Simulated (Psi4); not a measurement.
# C3HN+ (SMILES [CH+]=[C]C#N): UCAM-B3LYP-D3(BJ)+ATM/aug-cc-pCVDZ (sfX2C, density fitting)

What is the electrostatic solvation energy at fixed shape (IEF-PCM, n-heptane) of C3HN+ at UCAM-B3LYP-D3(BJ)+ATM/aug-cc-pCVDZ (sfX2C, density fitting)? 

The calculation is run with Psi4 1.11.

**1. The structure to begin with**

C3HN+ has 5 atoms, charge +1, and is taken as a doublet. SMILES: `[CH+]=[C]C#N`. The coordinates come from a GFN2-xTB relaxation.

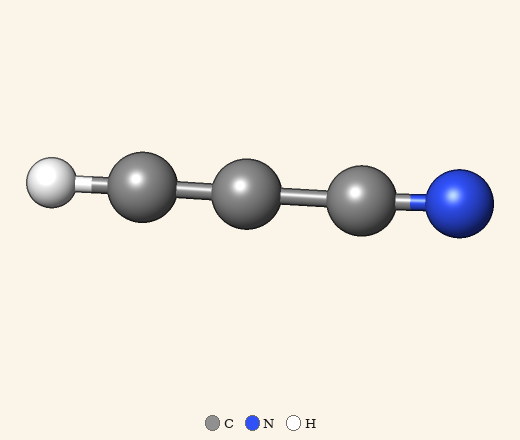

The structure, seen from a chosen angle (carbon grey, nitrogen blue, hydrogen white).

**2. The charge distribution at UCAM-B3LYP-D3(BJ)+ATM/aug-cc-pCVDZ (sfX2C, density fitting)**

Contents of calc.inp:

```
memory 1.6 GB

molecule {
  1 2
  C     -0.469000     1.146180    -0.370260
  C     -0.031310     0.059150    -0.012640
  C      0.459660    -1.141590     0.375610
  N      0.905610    -2.157750     0.678870
  H     -0.864950     2.094010    -0.671570
  symmetry c1
  no_reorient
  no_com
}

set globals {
  reference uks
  relativistic x2c
}

e, wfn = energy("cam-b3lyp-d3bjatm/aug-cc-pCVDZ", return_wfn=True)
oeprop(wfn, "ESP_AT_NUCLEI", "DIPOLE", "WIBERG_LOWDIN_INDICES", title="CAM-B3LYP-D3BJATM")
print_variables()
```

The run is started by

```console
$ psi4 calc.inp calc.out -n 1
```

calc.out (excerpt; [...] marks lines left out):

```text
[...]
  Running in c1 symmetry.
[...]
  Nuclear repulsion =   77.149708878245079
[...]
  Multiplicity = 2
[...]
  Nalpha       = 13
  Nbeta        = 12
[...]
    Number of basis functions: 117
[...]
    WARNING: The X2C and Dirac Hamiltonians have substatially different eigenvalues!
             This is probably caused by the recontraction of the basis set.
[...]
   @DF-UKS iter   1:  -169.09119787992745   -5.69451e-01   3.09107e-03 DIIS/ADIIS
[...]
   @DF-UKS iter  11:  -169.15396474116500   -1.64263e-07   5.93901e-07 DIIS
[...]
   @S^2 Observed:                7.802616423E-01
[...]
    Orbital Energies [Eh]
    ---------------------
    Alpha Occupied:
       1A    -14.743128     2A    -10.654214     3A    -10.646742
       4A    -10.616589     5A     -1.319914     6A     -1.212971
       7A     -1.054927     8A     -0.913375     9A     -0.773815
      10A     -0.756389    11A     -0.731978    12A     -0.686682
      13A     -0.660930
    Alpha Virtual:
      14A     -0.305149    15A     -0.287376    16A     -0.142717
      17A     -0.126789    18A     -0.105665    19A     -0.097886
      20A     -0.082194    21A     -0.077200    22A     -0.071113
      23A     -0.045788    24A     -0.034504    25A     -0.028633
[...]
  @DF-UKS Final Energy:  -169.15396474116500
   => Energetics <=
    Nuclear Repulsion Energy =             77.1497088782450788
    One-Electron Energy =                -372.3642147145959598
    Two-Electron Energy =                 142.9062595660195996
    DFT Exchange-Correlation Energy =     -16.8435184519628578
    Empirical Dispersion Energy =          -0.0022000188708437
    VV10 Nonlocal Energy =                  0.0000000000000000
    Total Energy =                       -169.1539647411649980
[...]
 Multipole Moments:
 ------------------------------------------------------------------------------------
     Multipole            Electronic (a.u.)      Nuclear  (a.u.)        Total (a.u.)
 ------------------------------------------------------------------------------------
 L = 1.  Multiply by 2.5417464519 to convert [e a0] to [Debye]
 Dipole X            :        -10.2717958            9.8840613           -0.3877345
 Dipole Y            :         24.7701475          -23.8630836            0.9070639
 Dipole Z            :         -7.9079431            7.6284086           -0.2795345
 Magnitude           :                                                    1.0253012
[...]
```

It took 9 s on 1 thread of INTEL XEON PLATINUM 8581C at 2.30GHz (Emerald Rapids), shared host; peak memory 0.64 GiB.

**3. Energy and one-electron properties at UCAM-B3LYP-D3(BJ)+ATM/aug-cc-pCVDZ (sfX2C, density fitting, IEF-PCM n-heptane)**

Contents of job.py:

```python
import psi4

psi4.set_memory('1600 MB')
psi4.set_num_threads(1)
psi4.core.set_output_file('psi4.out', False)

m = psi4.geometry("""
1 2
C     -0.469000     1.146180    -0.370260
C     -0.031310     0.059150    -0.012640
C      0.459660    -1.141590     0.375610
N      0.905610    -2.157750     0.678870
H     -0.864950     2.094010    -0.671570
symmetry c1
no_reorient
no_com
""")

psi4.set_options({
    'reference': 'uks',
    'relativistic': 'x2c',
    'pcm': True,
})
psi4.pcm_helper("""
  Units = Angstrom
  Medium {
    SolverType = IEFPCM
    Solvent = C7H16
  }
  Cavity {
    Type = GePol
    RadiiSet = UFF
    Scaling = False
    Area = 0.5
    Mode = Implicit
  }
""")

result, w = psi4.energy("cam-b3lyp-d3bjatm/aug-cc-pCVDZ", return_wfn=True)
psi4.oeprop(w, "ESP_AT_NUCLEI", "DIPOLE", "WIBERG_LOWDIN_INDICES")
print(f'total energy {result:.8f} hartree = {result * 27.211386:.5f} eV')
```

The run is started by

```console
$ python job.py
```

psi4.out (excerpt; [...] marks lines left out):

```text
[...]
  Running in c1 symmetry.
[...]
  Nuclear repulsion =   77.149708878245079
[...]
  Multiplicity = 2
[...]
  Nalpha       = 13
  Nbeta        = 12
[...]
    Number of basis functions: 117
[...]
   @DF-UKS iter   1:  -169.14661860422726   -6.24353e-01   3.05478e-03 ADIIS/DIIS
[...]
   @DF-UKS iter  11:  -169.20640515239603   -1.58468e-07   5.82371e-07 DIIS
[...]
   @S^2 Observed:                7.788576902E-01
[...]
    Orbital Energies [Eh]
    ---------------------
    Alpha Occupied:
       1A    -14.645445     2A    -10.558763     3A    -10.551731
       4A    -10.520616     5A     -1.222456     6A     -1.117114
       7A     -0.958611     8A     -0.814901     9A     -0.677088
      10A     -0.660114    11A     -0.640907    12A     -0.590195
      13A     -0.564919
    Alpha Virtual:
      14A     -0.208527    15A     -0.191207    16A     -0.062542
      17A     -0.042493    18A     -0.020990    19A     -0.016869
      20A     -0.005284    21A      0.006164    22A      0.012442
      23A      0.030869    24A      0.042061    25A      0.047280
[...]
  @DF-UKS Final Energy:  -169.20640515239603
   => Energetics <=
    Nuclear Repulsion Energy =             77.1497088782450788
    One-Electron Energy =                -372.3474935239043475
    Two-Electron Energy =                 142.8899875013812846
    DFT Exchange-Correlation Energy =     -16.8433667656701260
    Empirical Dispersion Energy =          -0.0022000188708437
    VV10 Nonlocal Energy =                  0.0000000000000000
    PCM Polarization Energy =              -0.0530412235770491
    Total Energy =                       -169.2064051523960302
[...]
 Multipole Moments:
 ------------------------------------------------------------------------------------
     Multipole            Electronic (a.u.)      Nuclear  (a.u.)        Total (a.u.)
 ------------------------------------------------------------------------------------
 L = 1.  Multiply by 2.5417464519 to convert [e a0] to [Debye]
 Dipole X            :        -10.3700828            9.8840613           -0.4860215
 Dipole Y            :         25.0048544          -23.8630836            1.1417708
 Dipole Z            :         -7.9819585            7.6284086           -0.3535499
 Magnitude           :                                                    1.2902926
[...]
```

The script printed:

```text
total energy -169.20640515 hartree = -4604.34080 eV
```

It took 11 s on 1 thread of INTEL XEON PLATINUM 8581C at 2.30GHz (Emerald Rapids), shared host; peak memory 0.64 GiB.

**4. Results**

Level: UCAM-B3LYP-D3(BJ)+ATM/aug-cc-pCVDZ (sfX2C, density fitting).

| quantity | value |
| --- | --- |
| gas phase: total energy | -169.15396 Eh |
| gas phase: HOMO energy (highest over α and β) | -17.69 eV |
| gas phase: LUMO energy (lowest over α and β) | -12.67 eV |
| gas phase: dispersion energy | -5.78 kJ/mol |
| gas phase: ⟨S²⟩ | 0.780 |
| IEF-PCM, n-heptane: total energy | -169.20641 Eh |
| IEF-PCM, n-heptane: HOMO energy (highest over α and β) | -15.08 eV |
| IEF-PCM, n-heptane: LUMO energy (lowest over α and β) | -10.02 eV |
| IEF-PCM, n-heptane: dispersion energy | -5.78 kJ/mol |
| IEF-PCM, n-heptane: solvent term in the energy | -139.3 kJ/mol |
| IEF-PCM, n-heptane: ⟨S²⟩ | 0.779 |
| energy change from gas to solvent at fixed shape | -1.427 eV |

In words: The solvent model (IEF-PCM, n-heptane) lowers the energy by 1.43 eV (−138 kJ/mol) at the same shape. It holds the electrostatic part alone, without cavity or dispersion terms.
